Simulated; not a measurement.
How methods differ on SnTe (SMILES [Sn][Te])

SnTe has 2 atoms, charge 0, and is taken as a singlet. As SMILES, `[Sn][Te]`. The shape is that of a PBE0-D4/def2-TZVP optimisation. The run starts from this shape.

```xyz
2

Sn    0.0000    0.0000    0.0094
Te    0.0000    0.0000    2.5273
```

Quantity: the adiabatic ionisation energy (to the doublet cation, no zero-point term), in eV. The values are calculated.

```tsv
level	kind	program	value (eV)	CPU time (all runs)
HF/STO-3G	Hartree–Fock	unnamed code	4.79	53 s
HF/3-21G	Hartree–Fock	unnamed code	7.14	88 s
SVWN5/def2-TZVP (core potential)	LDA	unnamed code	8.78	29 s
PBE/def2-SVP (core potential)	GGA	unnamed code	8.41	24 s
PBE-D3(BJ)/def2-TZVP (core potential)	GGA	unnamed code	8.40	51 s
B3LYP-D4/def2-TZVP (core potential)	global hybrid	unnamed code	8.41	69 s
```

All-electron rows without a relativistic Hamiltonian named are non-relativistic, while core potentials hold scalar relativity, so basis and relativity change together. Spin-orbit coupling is left out. The values span 4.79 to 8.78 eV. Spin contamination of the reference (⟨S²⟩ at least 0.1 too high) touches HF/STO-3G, HF/3-21G (up to 1.00 too high). The second state's dipole differs much between rows, so they may not all be the same state. Times are those of the runs behind each value, whatever else they computed, on shared processors: orders of magnitude only.

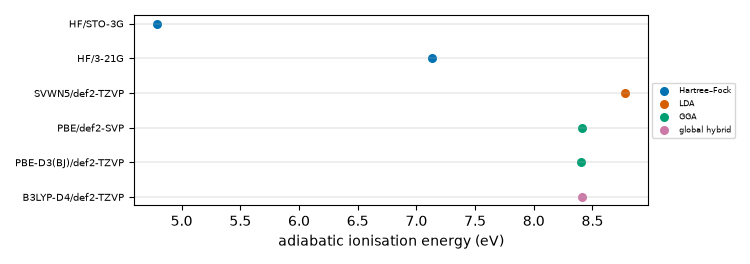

The values of the table, level by level.

Hardware used for the timed run behind this: one thread of Arm Neoverse V2. The host was shared with other jobs. The program was a development build.
